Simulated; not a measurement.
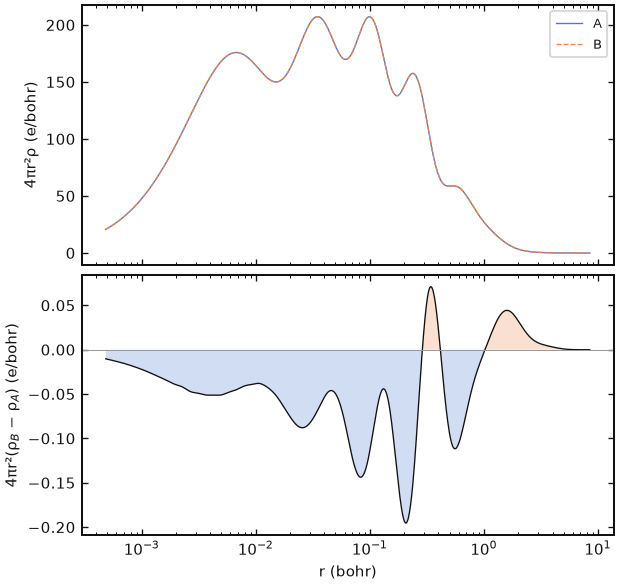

The rutherfordium ion Rf³⁺ in [Rn] 5f14 7s1 was computed by two methods: Slater X-alpha with alpha = 0.641; Slater X-alpha with alpha = 0.667. Both runs are Dirac and spherical. Computed with the in-house radial solver.

The plot shows both radial densities and the radial density of run B less that of run A; on the logarithmic r axis, areas aren't charges.

A is Slater X-alpha with alpha = 0.667 and B is Slater X-alpha with alpha = 0.641.

Where does the charge move between the methods?

B holds 0.063 electrons more than A where the difference is positive (most at r = 0.34 bohr) and as many fewer where it is negative (most at r = 0.21 bohr), out of 101 electrons.

Timing: two timed runs behind this took 0.17 s of wall time each, on one thread (processor not recorded).
